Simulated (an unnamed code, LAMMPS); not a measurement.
# Structural relaxation of glassy 57SiO2-36ZnO-7P2O5 (mol %) (128 atoms), part 3 of 3

Aim: bring glassy 57SiO2-36ZnO-7P2O5 (mol %) (128 atoms) to a nearby minimum of the energy and see what moves.

unnamed code; Kohn-Sham DFT, PBE, PAW (set soft_2), plane waves.

The cell: 25 Si, 16 Zn, 6 P and 81 O. The quench rate of 25 K/ps far exceeds what a furnace or splat quench reaches. The network of bonds at the start is that of the classical potential that made the cell. The Brillouin zone is sampled at Γ only, in a cell whose shortest periodic width is 12 Å.

So far, density (g/cm³): step 5 (local order after relaxation) 2.98.

## Step 6: Single point at the relaxed geometry

The electronic structure is read at the final geometry, in a run of its own.

File input.yaml:

```yaml
crystal:
  lattice:
    - [12.1583, 0.0, 0.0]
    - [0.0, 12.1583, 0.0]
    - [0.0, 0.0, 12.1583]
  atoms:
    - { symbol: Si, position: [0.05326, 0.30831, 0.56604] }
    - { symbol: Si, position: [0.82114, 0.36421, 0.66207] }
    - { symbol: Si, position: [0.32522, 0.4026, 0.81696] }
    - { symbol: Si, position: [0.55961, 0.58823, 0.44327] }
    - { symbol: Si, position: [0.81736, 0.18486, 0.28499] }
    - { symbol: Si, position: [0.99109, 0.09808, 0.68247] }
    - { symbol: Si, position: [0.16586, 0.50546, 0.24381] }
    - { symbol: Si, position: [0.53551, 0.96463, 0.20573] }
    - { symbol: Si, position: [0.66904, 0.92416, 0.7877] }
    - { symbol: Si, position: [0.48279, 0.75251, 0.84173] }
    - { symbol: Si, position: [0.95959, 0.76115, 0.50075] }
    - { symbol: Si, position: [0.90618, 0.23929, 0.85778] }
    - { symbol: Si, position: [0.46763, 0.3651, 0.37467] }
    - { symbol: Si, position: [0.28365, 0.85604, 0.94452] }
    - { symbol: Si, position: [0.10808, 0.36761, 0.93866] }
    - { symbol: Si, position: [0.04836, 0.29281, 0.30428] }
    - { symbol: Si, position: [0.41003, 0.59099, 0.64556] }
    - { symbol: Si, position: [0.75566, 0.2709, 0.06359] }
    - { symbol: Si, position: [0.05932, 0.78778, 0.90608] }
    - { symbol: Si, position: [0.54422, 0.63676, 0.06991] }
    - { symbol: Si, position: [0.3924, 0.16785, 0.74499] }
    - { symbol: Si, position: [0.44207, 0.75498, 0.2891] }
    - { symbol: Si, position: [0.35842, 0.04754, 0.51467] }
    - { symbol: Si, position: [0.85661, 0.76227, 0.74099] }
    - { symbol: Si, position: [0.66764, 0.25138, 0.48742] }
    - { symbol: Zn, position: [0.11165, 0.91651, 0.53305] }
    - { symbol: Zn, position: [0.7946, 0.53957, 0.09533] }
    - { symbol: Zn, position: [0.57199, 0.41393, 0.94242] }
    - { symbol: Zn, position: [0.77049, 0.93435, 0.27664] }
    - { symbol: Zn, position: [0.84712, 0.0069, 0.48931] }
    - { symbol: Zn, position: [0.74175, 0.79168, 0.12096] }
    - { symbol: Zn, position: [0.23338, 0.7048, 0.43921] }
    [... 90 atom lines left out ...]
    - { symbol: O, position: [0.15629, 0.27034, 0.01044] }
    - { symbol: O, position: [0.92997, 0.62995, 0.08113] }
    - { symbol: O, position: [0.30785, 0.6194, 0.56191] }
    - { symbol: O, position: [0.31759, 0.10389, 0.40604] }
    - { symbol: O, position: [0.37687, 0.15214, 0.60515] }
    - { symbol: O, position: [0.27063, 0.45338, 0.18539] }
kpoints:
  mp_grid: { grid: [1, 1, 1] }
hamiltonian:
  xc: pbe
scf:
  occupations: { method: fermi_dirac, width: 0.025 }
output:
  forces: true
  stress: true
  populations: true
  dos:
    method: { smearing: { sigma: 0.1 } }
    de: 0.1
    projected: { site_lists: { O: [O], P: [P], Si: [Si], Zn: [Zn] } }
  eigenvalues: true
  write_density: true
  write_potential: true
  volumetric_format: npy
  elf: true
```

On the command line:

```console
$ dft run input.yaml --threads 4 --pin off --max-ram 8192MiB --backend cpu --events-out ev --progress --plain --runs-dir out
```

Numbers of over 12 decimals in the logs are rounded to 6 here.

Output:

```text
[...]
Crystal: 128 atoms, lattice volume = 1797.292 Å³
Basis set: ecut = 420 eV, 35033 PW (Γ), exchange–correlation on 180×180×180 points (8 copies of the dense FFT grid, shifted against one another)
Bands: 532, of which v1, the nominal top of the filled ones, is band 404 counted from 1 (403 counted from 0)
Symmetry: 1 space group operations
[...]
k-points: 1
[...]
SCF iter   1: F=—  HF=-119585.306840 eV  |F-HF|=—  |Δ(HF+E_count)|=         —  Δρ=2.29e-3  dr2=1.43e-1  ethr=1.77e-3  ⟨swp⟩=6.0  Hψ=2425  notcnv=0  defer=107
[...]
SCF iter  10: F=-119585.298763 eV  HF=-119585.298763 eV  |F-HF|=1.76e-8  |Δ(HF+E_count)|=   2.16e-8  Δρ=1.71e-6  dr2=5.15e-8  ethr=1.24e-11  ⟨swp⟩=21.0  Hψ=5332  notcnv=0
SCF 1 converged in 10 iterations: F = -119585.298763 eV  dr2 = 5.15e-8
[...]
WARN: The input density's exchange-correlation potential varies sharply where the density is thin. Do not read a vacuum level from v_tot or v_xc, or from such a field of the output density. On a cell that repeats whose density bears no net charge and no dipole along the vacuum's axis use v_es (v_loc + v_h of the components); [...]
SCF converged after 10 iterations
Free energy (F): -119585.298763 eV
[...]
Internal energy: -119585.298763 eV  (E = F + TS)
E sigma→0 (E₀):  -119585.298763 eV
Fermi energy:    4.551546 eV
[...]
--- Forces (eV/Å), atoms counted from 1 ---
  atom   1  Si    -0.00120877     0.00205444     0.00231163
  atom   2  Si     0.00352931    -0.00351398    -0.00123828
  atom   3  Si     0.00297472     0.00542211     0.00359036
  atom   4  Si    -0.00259681    -0.00177463    -0.00176848
  atom   5  Si    -0.00608481     0.00313223    -0.01025895
  atom   6  Si    -0.00628193    -0.00167349     0.00826539
  atom   7  Si    -0.00100430     0.00090560    -0.00157052
  atom   8  Si    -0.00057225     0.00346401     0.00920442
  atom   9  Si     0.00523792    -0.00220700     0.00875841
  atom  10  Si    -0.00043721    -0.00187535    -0.00737642
  atom  11  Si     0.00246083     0.00450455     0.00305827
  atom  12  Si     0.00549521     0.00659278     0.00534353
  atom  13  Si    -0.00327874     0.00296856    -0.00421044
  atom  14  Si     0.00326074    -0.00717296    -0.01147001
[...]
atom 127  O      0.00291913    -0.00088815    -0.00322807
  atom 128  O     -0.01151085     0.00177277     0.01256132
  max |Σ_I F_I| component: 5.79e-5 eV/Å
--- Stress (GPa, compression-positive) ---
       -1.061456      -1.184495       0.792569
       -1.184495       1.255968       0.226367
        0.792571       0.226368      -0.007995
  P = ⅓ Tr σ = 0.0622 GPa (0.622 kbar)
--- Band table (eV) ---
[...]
--- Löwdin populations: 128 sites ---
  site symbol       q [e]
     0     Si      2.2622
     1     Si      2.2002
     2     Si      2.2591
[...]
127      O      6.9717
  spilling = 0.012430 (of n_electrons = 808.000000)
```

Wall time 48 s (4 threads of Arm Neoverse V2, shared host); peak memory 2.8 GiB.

The program notes that the exchange-correlation potential is rough where the density is thin.

Numbers from this run:

```yaml
free_energy: -119585.2988 eV
free_energy_per_atom: -934.2601 eV/atom
scf_cycles: 10
pressure: 0.06217 GPa
r_m_s_force_component: 0.0048 eV/Å
longest_force: 0.02303 eV/Å
fermi_energy: 4.552 eV
spacing_of_highest_filled_and_lowest_empty_level: 3.138 eV
spilling_of_the_projection: 0.01243
```

Löwdin charges by element and coordination (they lack the spilled electrons, 0.078 e an atom on average):

```tsv
element	coordination	atoms	mean charge (e)	spread	least	most
O	all	81	-0.870	0.0949	-1.02	-0.745
O	2	56	-0.828	0.0745	-0.977	-0.745
O	3	24	-0.961	0.0656	-1.02	-0.792
O	4	1	-1.000	0	-1.000	-1.000
P	all	6	2.19	0.0217	2.17	2.22
Si	all	25	1.73	0.0472	1.64	1.80
Zn	all	16	1.50	0.0137	1.48	1.52
Zn	3	1	1.48	0	1.48	1.48
Zn	4	14	1.50	0.0127	1.48	1.52
Zn	5	1	1.52	0	1.52	1.52
```

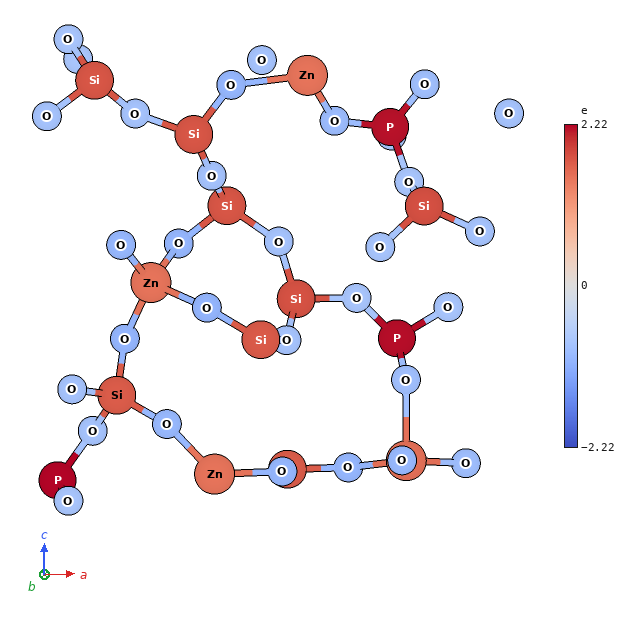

Atoms coloured by Löwdin charge. Drawn is a slice 4 Å thick, seen along the normal of the ac plane. Bonds to atoms that aren't drawn are left out.

Density of states as counts of states in windows of 1 eV (from the Fermi level), total and the larger projections:

```tsv
from (eV)	to (eV)	total	O p	Zn d
-14	-13	0.0	0.0	0.0
-13	-12	4.0	2.4	0.0
-12	-11	9.4	5.9	0.1
-11	-10	15.0	9.9	0.2
-10	-9	19.8	13.4	0.6
-9	-8	31.9	21.0	3.4
-8	-7	69.5	37.7	21.7
-7	-6	114.8	33.5	74.1
-6	-5	91.2	48.9	32.4
-5	-4	94.8	73.6	12.2
-4	-3	95.4	81.7	7.9
-3	-2	83.9	75.3	5.2
-2	-1	16.3	14.7	1.0
-1	1	0.0	0.0	0.0
1	2	2.0	0.2	0.0
2	3	5.7	0.8	0.0
3	4	12.8	1.8	0.1
4	5	19.7	2.2	0.0
```

Between -24 and -14 eV lie 162 more states.

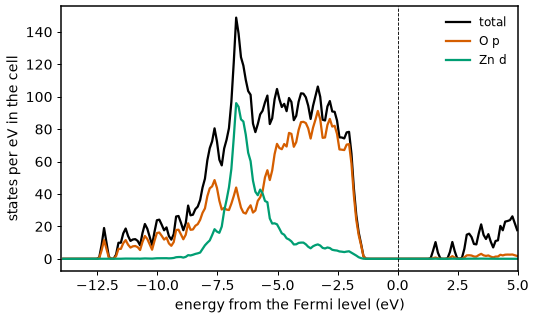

Total and projected density of states, with the broadening of the input.

The levels nearest the highest filled one (over half full), pooled over k-points and spins:

```tsv
level less the highest filled one (eV)	occupation
-0.331	2
-0.314	2
-0.260	2
-0.189	2
-0.137	2
0	2
3.14	0
3.85	0
4.43	0
4.54	0
4.69	0
4.91	0
```

Mean Löwdin charges: O -0.87, P +2.19, Si +1.73, Zn +1.50 e (they miss 1.2 % of the electrons, so they add up to more than the cell's charge).

The surroundings of O100, which has 4 bonded neighbours where the commonest count for O is 2, nearest first, numbered as they follow in the input and with coordinates relative to it.

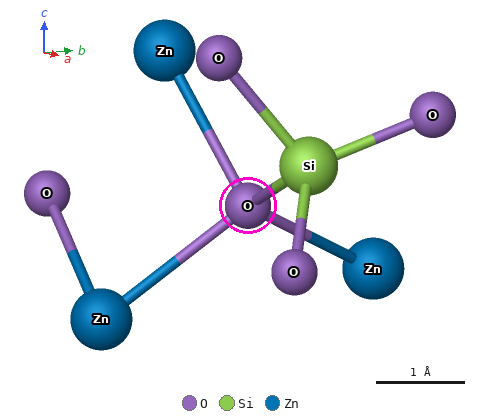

The atoms of the table, within 2.7 Å (arrows a, b, c point along x, y, z); some may hide others; the central atom is ringed.

```tsv
atom	x	y	z	distance (Å)	bonds	Löwdin charge (e)
O100	0.00	0.00	0.00	0.00	4	-1.00
Si18	1.60	0.09	0.61	1.71	4	1.66
Zn34	-1.02	-0.61	1.71	2.08	4	1.48
Zn28	-0.64	1.83	-0.86	2.12	4	1.49
Zn41	-0.55	-1.59	-1.30	2.13	4	1.50
O58	1.50	-0.99	1.89	2.60	2	-0.81
O95	1.83	1.53	1.16	2.65	2	-0.96
O88	-2.25	-1.55	-0.02	2.73	3	-0.91
O102	2.65	-0.53	-0.49	2.74	2	-0.78
```

The column of bonds counts only the pairs O-Si within 2.08 Å, O-Zn within 2.50 Å, O-P within 1.98 Å; other neighbours, such as metal atoms beside each other in a compound, aren't counted, and periodic images can show an atom twice.

## Step 7: Summary of results

| Quantity | Value |
| --- | --- |
| energy change in the relaxation | -88.43 meV/atom |
| r.m.s. displacement | 0.3386 Å |
| largest displacement | 1.199 Å |
| free energy per atom | -934.2601 eV/atom |
| pressure | 0.06217 GPa |
| r.m.s. force component | 0.0048 eV/Å |
| gap (highest filled to lowest empty level) | 3.138 eV |
| wall time of the 3 DFT runs | 9 min |

Relaxation lowers the energy by 88.4 meV/atom and moves atoms by 0.34 Å r.m.s.; the r.m.s. force component goes from 1.4 to 0.0048 eV/Å. By the final cutoffs 4 of 189 bonded pairs parted and 3 joined. First to last step the energy falls by 11.319 eV; the largest move, 1.20 Å, is that of Zn34. The O-P bonds change most in mean length: from 1.526 Å (spread 0.027) to 1.554 Å (spread 0.035). Counting bonds as in the table, 69 % of O atoms have 2, all P atoms have 4, all Si atoms have 4 and 88 % of Zn atoms have 4 bonded neighbours. Counting bonds to Si and P alone, not to Zn, 53 % of the oxygens join two of these atoms and 47 % one. The highest filled and lowest empty levels differ by 3.14 eV (at Γ alone); a semilocal functional tends to put such gaps too low. In a disordered cell it changes from sample to sample, and tail or defect levels can set it.

Caveats: The network of bonds at the start is that of the classical potential that made the cell; in DFT 4 of its 189 bonded pairs passed out of the cutoffs and 3 came within them.

[Logs are printed without paths, hosts, clocks, repeated set-up lines and the standing remarks that a program may print on its own settings, such as how far it seeks lower states.]

[Hosts, paths, dates, database ids (printed as entryN), source tags and the programs' standing remarks are cut or masked in the printed files.]
